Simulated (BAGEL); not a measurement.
# C2H2F2O (SMILES FC1OC1F) at RI-MP2/def2-SVP (density fitting with qzvpp-jkfit)

What is the energy change on altering one bond length of C2H2F2O at RI-MP2/def2-SVP (density fitting with qzvpp-jkfit)? 

Program for the calculation: BAGEL 1.2.2.

19 further runs of the same task are left out: 1 that didn't finish, 18 set aside as unsound or not needed.

## 1. The structure to begin with

C2H2F2O has 7 atoms, charge 0, and is taken as a singlet. SMILES: `FC1OC1F`. The coordinates come from a PBE0-D4/def2-TZVP relaxation.

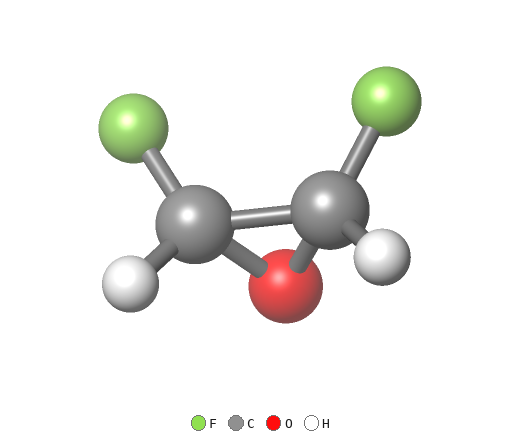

The structure, seen from a chosen angle (fluorine green, carbon grey, oxygen red, hydrogen white).

## 2. A single-point energy at RI-MP2/def2-SVP (density fitting with qzvpp-jkfit)

The input, job.json:

```json
{ "bagel": [

{
  "title": "molecule",
  "basis": "svp",
  "df_basis": "qzvpp-jkfit",
  "angstrom": true,
  "geometry": [
    { "atom": "F", "xyz": [      -1.664000,       0.243600,       0.558700 ] },
    { "atom": "C", "xyz": [      -0.421700,      -0.262000,       0.552400 ] },
    { "atom": "O", "xyz": [      -0.074300,      -0.991300,      -0.585800 ] },
    { "atom": "C", "xyz": [       0.527200,       0.256600,      -0.415700 ] },
    { "atom": "F", "xyz": [       0.116200,       1.216500,      -1.257500 ] },
    { "atom": "H", "xyz": [      -0.164000,      -0.696100,       1.514300 ] },
    { "atom": "H", "xyz": [       1.606300,       0.271400,      -0.291800 ] }
  ]
},

{ "title": "hf" },

{ "title": "mp2", "ncore": 5 }

]}
```

Launch:

```
$ BAGEL_NUM_THREADS=1 BAGEL job.json > job.out
```

The log of the run:

```text
* using 1 threads per process

  ===============================================================
  ===============================================================

  *** Geometry ***

  { "atom" : "F", "xyz" : [     -3.144504,      0.460337,      1.055790 ] },
  { "atom" : "C", "xyz" : [     -0.796898,     -0.495108,      1.043885 ] },
  { "atom" : "O", "xyz" : [     -0.140407,     -1.873286,     -1.107002 ] },
  { "atom" : "C", "xyz" : [      0.996264,      0.484904,     -0.785559 ] },
  { "atom" : "F", "xyz" : [      0.219586,      2.298852,     -2.376331 ] },
  { "atom" : "H", "xyz" : [     -0.309915,     -1.315438,      2.861612 ] },
  { "atom" : "H", "xyz" : [      3.035467,      0.512872,     -0.551422 ] },

  Number of auxiliary basis functions:      417

  Since a DF basis is specified, we compute 2- and 3-index integrals:
    o Being stored without compression. Storage requirement is 0.021 GB

  Number of basis functions:       80
  Number of electrons      :       40

    * METHOD: MOLECULE                             0.14

  *** RHF ***

  === Nuclear Repulsion ===
   185.0079652992

      * DIIS with orbital gradients will be used.

  === RHF iteration (svp) ===
      0       -350.08986550          0.02034971           0.04
      1       -350.22691215          0.01372007           0.04
      2       -350.30015659          0.00150687           0.04
      3       -350.30191861          0.00042398           0.04
      4       -350.30203209          0.00015857           0.04
      5       -350.30205581          0.00005888           0.04
      6       -350.30205901          0.00002114           0.04
      7       -350.30205939          0.00000446           0.04
      8       -350.30205940          0.00000226           0.04
      9       -350.30205940          0.00000055           0.04
     10       -350.30205940          0.00000019           0.04
     11       -350.30205940          0.00000008           0.04
     12       -350.30205940          0.00000003           0.04
     13       -350.30205940          0.00000001           0.04
     14       -350.30205940          0.00000000           0.04
    * SCF iteration converged.

    * Permanent dipole moment:
           (   -0.960378,     0.065799,    -0.906133) a.u.

    * METHOD: HF                                   0.67

  *** RHF ***

  === Nuclear Repulsion ===
   185.0079652992

      * DIIS with orbital gradients will be used.

  === RHF iteration (svp) ===
      0       -350.30205940          0.00000000           0.04
    * SCF iteration converged.

    * Permanent dipole moment:
           (   -0.960378,     0.065799,    -0.906133) a.u.

  === DF-MP2 calculation ===

    * freezing 5 orbitals
    * 3-index integral transformation done
    * assembly done

      MP2 correlation energy:   -0.8107600654      0.03

      MP2 total energy:       -351.1128194659

    * METHOD: MP2                                  0.12

  ===============================================================
```

Run time: 1.1 s. Hardware: 1 thread of Arm Neoverse V2, shared host; peak memory 0.096 GiB.

## 3. The distorted shape

The input, input.json:

```json
{ "bagel" : [

{
  "title" : "molecule",
  "basis" : "svp",
  "df_basis" : "qzvpp-jkfit",
  "angstrom" : true,
  "geometry" : [
    { "atom" : "F", "xyz" : [   -1.825831,    0.241380,    0.540119 ] },
    { "atom" : "C", "xyz" : [   -0.583531,   -0.264220,    0.533819 ] },
    { "atom" : "O", "xyz" : [   -0.236131,   -0.993520,   -0.604381 ] },
    { "atom" : "C", "xyz" : [    0.365369,    0.254380,   -0.434281 ] },
    { "atom" : "F", "xyz" : [   -0.045631,    1.214280,   -1.276081 ] },
    { "atom" : "H", "xyz" : [   -0.325831,   -0.698320,    1.495719 ] },
    { "atom" : "H", "xyz" : [    1.606300,    0.271400,   -0.291800 ] }
  ]
},
{
  "title" : "hf"
},
{
  "title" : "mp2",
  "ncore" : 5
}

]}
```

Launch:

```
$ BAGEL_NUM_THREADS=1 BAGEL input.json > input.out
```

The log of the run:

```text
* using 1 threads per process

  ===============================================================
  ===============================================================

  *** Geometry ***

  { "atom" : "F", "xyz" : [     -3.450321,      0.456142,      1.020677 ] },
  { "atom" : "C", "xyz" : [     -1.102714,     -0.499303,      1.008772 ] },
  { "atom" : "O", "xyz" : [     -0.446223,     -1.877481,     -1.142115 ] },
  { "atom" : "C", "xyz" : [      0.690447,      0.480709,     -0.820672 ] },
  { "atom" : "F", "xyz" : [     -0.086230,      2.294657,     -2.411444 ] },
  { "atom" : "H", "xyz" : [     -0.615731,     -1.319634,      2.826499 ] },
  { "atom" : "H", "xyz" : [      3.035467,      0.512872,     -0.551422 ] },

  Number of auxiliary basis functions:      417

  Since a DF basis is specified, we compute 2- and 3-index integrals:
    o Being stored without compression. Storage requirement is 0.021 GB

  Number of basis functions:       80
  Number of electrons      :       40

    * METHOD: MOLECULE                             0.14

  *** RHF ***

  === Nuclear Repulsion ===
   184.2147438821

      * DIIS with orbital gradients will be used.

  === RHF iteration (svp) ===
      0       -350.06788176          0.02060645           0.04
      1       -350.20794152          0.01399366           0.04
      2       -350.28500697          0.00153336           0.04
      3       -350.28689981          0.00045379           0.04
      4       -350.28703174          0.00016585           0.04
      5       -350.28705869          0.00006176           0.04
      6       -350.28706219          0.00002298           0.04
      7       -350.28706264          0.00000463           0.04
      8       -350.28706266          0.00000238           0.04
      9       -350.28706266          0.00000061           0.04
     10       -350.28706266          0.00000021           0.04
     11       -350.28706266          0.00000009           0.04
     12       -350.28706266          0.00000003           0.04
     13       -350.28706266          0.00000001           0.04
     14       -350.28706266          0.00000000           0.04
    * SCF iteration converged.

    * Permanent dipole moment:
           (   -0.933266,     0.070043,    -0.901801) a.u.

    * METHOD: HF                                   0.64

  *** RHF ***

  === Nuclear Repulsion ===
   184.2147438821

      * DIIS with orbital gradients will be used.

  === RHF iteration (svp) ===
      0       -350.28706266          0.00000000           0.03
    * SCF iteration converged.

    * Permanent dipole moment:
           (   -0.933265,     0.070043,    -0.901801) a.u.

  === DF-MP2 calculation ===

    * freezing 5 orbitals
    * 3-index integral transformation done
    * assembly done

      MP2 correlation energy:   -0.8139602929      0.03

      MP2 total energy:       -351.1010229523

    * METHOD: MP2                                  0.11

  ===============================================================
```

It took 1.1 s on 1 thread of Arm Neoverse V2, shared host; peak memory 0.097 GiB.

## 4. Results

At RI-MP2/def2-SVP (density fitting with qzvpp-jkfit), 5 core orbitals frozen:

```
                                                         quantity          value
                                        first shape: total energy  -351.11282 Eh
         first shape: correlation energy (5 core orbitals frozen)     -810.8 mEh
                                    distorted shape: total energy  -351.10102 Eh
     distorted shape: correlation energy (5 core orbitals frozen)     -814.0 mEh
energy change with the C4–H7 bond stretched from 1.086 to 1.249 Å       0.321 eV
```

What this shows: With the C4–H7 bond stretched from 1.086 to 1.249 Å the energy rises by 0.32 eV (31.0 kJ/mol). The first shape isn't relaxed at this level, so the change isn't measured from a minimum.
